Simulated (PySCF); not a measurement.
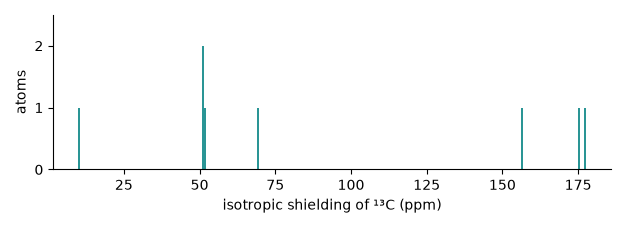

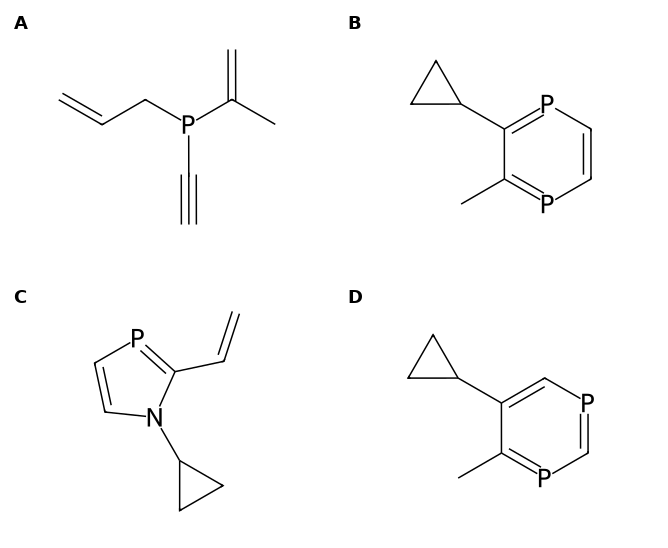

The sticks are computed shieldings of one of the molecules, for one fixed geometry (GFN2-xTB) with near-equal lines merged to their mean. Low shielding means a high chemical shift. Method: GIAO PBE0/pcSseg-1 NMR shielding, non-relativistic, gas phase (PySCF 2.14.0).

### Match the spectrum to a structure.

C, `C=Cc1pccn1C1CC1`. Its 8 C atoms give lines at 10.0, 51.2 (2 atoms), 51.9, 69.3, 156.6, 175.2, 177.4 ppm.

The geometry is semi-empirical. Around P such bond lengths and angles can be off by a tenth of an ångström or more and by several degrees, and values that hang on the shape move with them.

Cost: 4 timed runs behind this (PBE0/pcSseg-1 NMR shielding; inputs of 20 atoms) took 2 to 2.4 min of wall time each, on one thread (processor not recorded).
